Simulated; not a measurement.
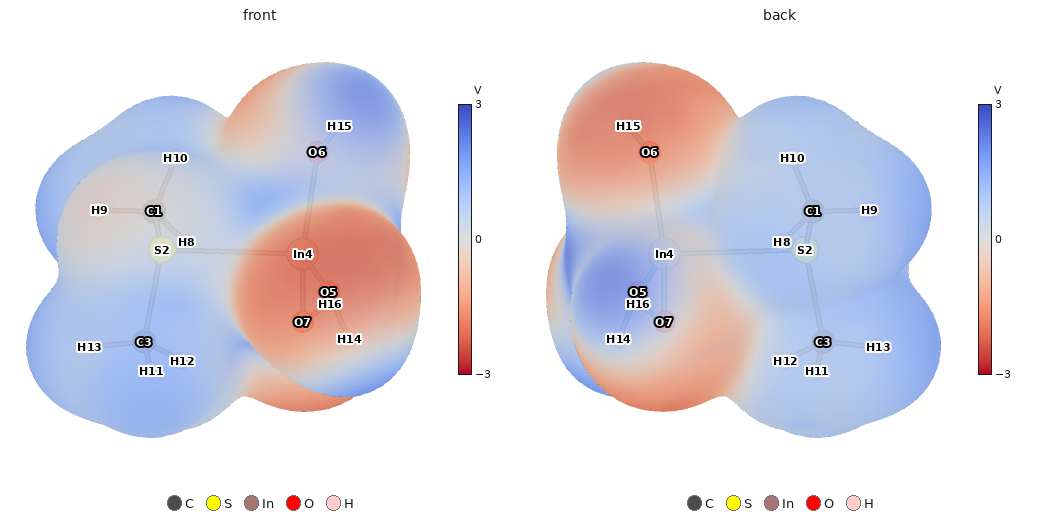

C₂H₉InO₃S. The molecular electrostatic potential painted on the density surface at 0.002 e/bohr³, seen from the front and from behind; red is negative and blue positive.

Geometry: PBE0-D4/def2-TZVP; core potentials replace the inner electrons of In.

Theory: RKS PBE0-D4/def2-TZVPP.

```yaml
atoms:
  - { symbol: C, position_ang: [-0.1445, 0.5007, 1.9206] }
  - { symbol: S, position_ang: [1.1684, 0.3002, 0.7069] }
  - { symbol: C, position_ang: [1.3109, -1.4931, 0.6618] }
  - { symbol: In, position_ang: [-0.4312, 0.6357, -1.3862] }
  - { symbol: O, position_ang: [0.7922, 0.5337, -2.9575] }
  - { symbol: O, position_ang: [-1.2428, 2.3594, -0.7778] }
  - { symbol: O, position_ang: [-1.5011, -1.0062, -0.9159] }
  - { symbol: H, position_ang: [-0.9789, -0.1525, 1.6632] }
  - { symbol: H, position_ang: [0.2356, 0.2743, 2.9164] }
  - { symbol: H, position_ang: [-0.4671, 1.5405, 1.8658] }
  - { symbol: H, position_ang: [2.0494, -1.7344, -0.1028] }
  - { symbol: H, position_ang: [0.3458, -1.9286, 0.3996] }
  - { symbol: H, position_ang: [1.6617, -1.8545, 1.6284] }
  - { symbol: H, position_ang: [0.6315, -0.2621, -3.4700] }
  - { symbol: H, position_ang: [-0.9951, 3.0971, -1.3394] }
  - { symbol: H, position_ang: [-2.4347, -0.8103, -0.8131] }
```

Question: Which sites attract a positive test charge, and which a negative one?

Answer: A positive charge is drawn to the negative regions and a negative charge to the positive ones. The most negative region (about −2.0 V) lies over O5, the most positive (about +1.8 V) over In4 and H16. O5 is a likely acceptor of a hydrogen bond.

Run time: the PBE0-D4/def2-TZVPP single point behind this (16 atoms in its input) took 2.8 s (wall time) on one NVIDIA H100 GPU, with 2 threads (processor not recorded). The command was `dft run in.yaml --threads 2 --pin off --events-out ev --progress --plain --max-ram 31744MiB --backend cuda --devices 0, --max-vram 18GiB`. The GPU was shared, and the program was a development build.
